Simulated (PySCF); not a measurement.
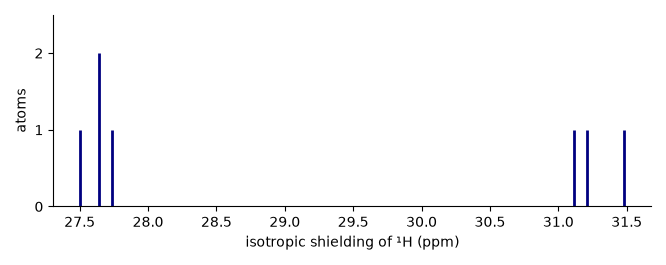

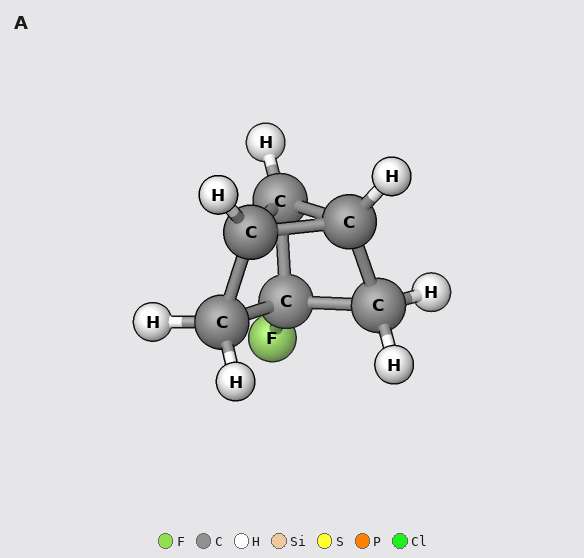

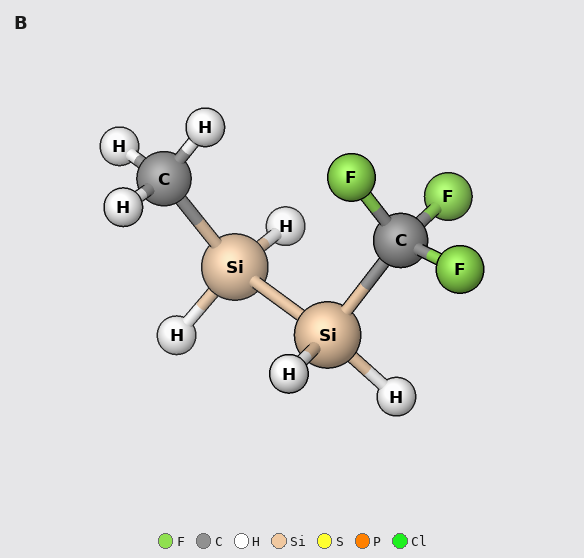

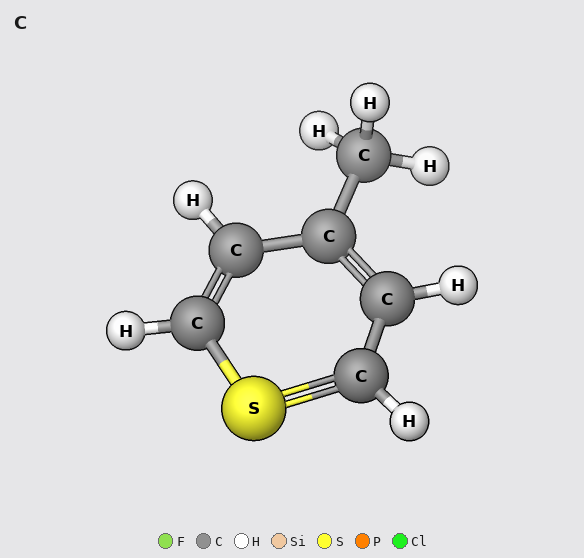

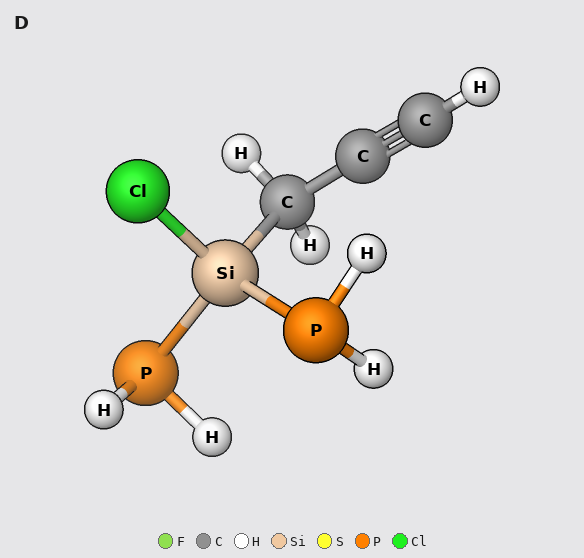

The sticks are computed shieldings of one of the molecules, for one fixed geometry (GFN2-xTB) with near-equal lines merged to their mean. Low shielding means a high chemical shift. Method: GIAO PBE0/pcSseg-1 NMR shielding, non-relativistic, gas phase (PySCF 2.14.0).

Question: Which molecule gives this pattern?

Answer: B, `C[SiH2][SiH2]C(F)(F)F`. Its 7 H atoms give lines at 27.51, 27.64 (2 atoms), 27.74, 31.11, 31.21, 31.48 ppm.

The geometry is semi-empirical. Around P, Si such bond lengths and angles can be off by a tenth of an ångström or more and by several degrees, and values that hang on the shape move with them.

Cost: 4 timed runs behind this (PBE0/pcSseg-1 NMR shielding; inputs of 14 atoms) took 13 to 47 s of wall time each, on one thread of various Arm Neoverse processors. The hosts were shared with other jobs.
